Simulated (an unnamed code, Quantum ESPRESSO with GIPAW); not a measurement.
# ³¹P MAS NMR of Ca₂Al₄P₆O₂₃ glass, calculated

The model of aluminophosphate glass has 35 atoms (Ca₂Al₄P₆O₂₃). It was melted and quenched by classical molecular dynamics and then relaxed with PBE. GIPAW shieldings (PBE, Quantum ESPRESSO) of its 6 P atoms became shifts by a line fitted to 6 measured values of crystals (zero: 85 % H₃PO₄ in water), with a scatter of 0.9 ppm. The spectrum is drawn for fast spinning at 9.4 T, each atom's line broadened by 4 ppm. The legend counts the atoms of each kind, Qⁿ having n bridging oxygens.

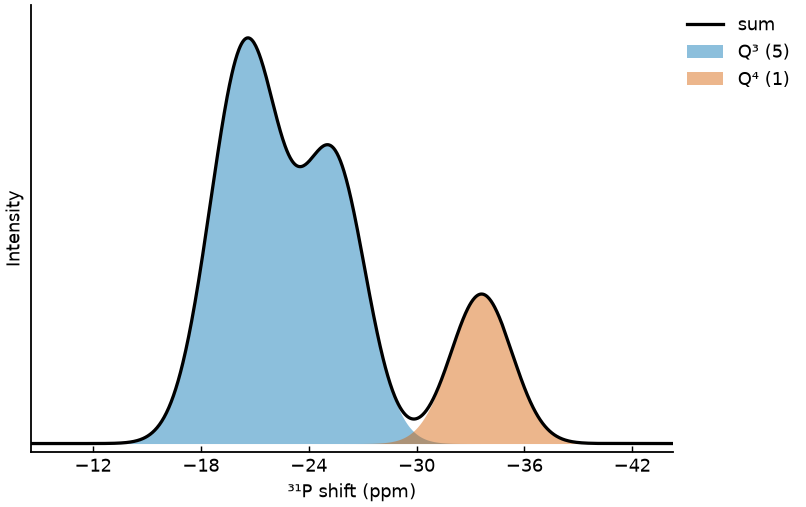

On average the isotropic shift is −22.4 ppm for Q³ and −33.6 ppm for Q⁴ (one atom). No two atoms of a glass have quite the same surroundings, which spreads their shifts into a band. Its humps here come from there being just 6 atoms. With so few atoms and so fast a quench the model tells how the surroundings show in the spectrum, not how common each is in a real glass.

Wall times in the study that this comes from, which may hold more runs than are used here (PBE, Ca2Al4P6O23, 35 atoms), on shared hosts:

| program | run | k-mesh | cutoff | hardware | wall time |
| --- | --- | --- | --- | --- | --- |
| unnamed code | cell relaxation | 2×2×2 | 420 eV | 4 threads of Arm Neoverse V1 | 7.8 min |
| unnamed code | SCF and fields at the nuclei | 2×2×2 | 420 eV | 4 threads of Arm Neoverse V1 | 20 s |

Each time is that of one step. Some steps read the files of earlier runs, which need not all be listed here.

[This study's Quantum ESPRESSO runs used a patched development version (8.0dev).]
